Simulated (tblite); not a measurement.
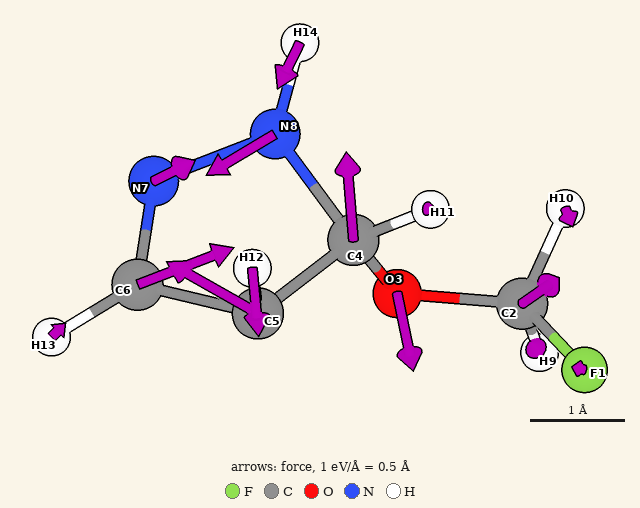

Starting geometry of C4H6FN2O (multiplicity 2) with the computed forces as purple arrows. The picture is a ball-and-stick view, seen at a tilt.

Level of theory: tblite, GFN2-xTB geometry optimisation, gas phase. 

### Is this structure relaxed? If not, where do the atoms go?

It isn't relaxed: the largest force vector, on C5, is 2.39 eV/Å. The final displacements follow the starting forces only in part (cosine between the two patterns 0.32). After 97 geometry steps the energy has fallen by 46.8 kcal/mol. The atom that moves furthest after the best rigid fit is H12 (1.48 Å). By element the largest moves are H 1.48 Å, F 0.77 Å, C 0.46 Å, O 0.43 Å, N 0.38 Å. Some distances before and after: C5–C6 1.507 → 1.367 Å, N7–N8 1.409 → 1.336 Å, O3–C4 1.364 → 1.436 Å, C5–H12 1.130 → 1.068 Å. Bond angles that change, for instance: C6–C5–H12 107.2° → 129.5°, C4–C5–H12 105.5° → 123.8°, O3–C4–N8 105.6° → 113.0°. Among other motions, torsion angles change about O3–C4 by about 35°. Cost: 0.52 s on 1 thread of Arm Neoverse V1 (shared host).
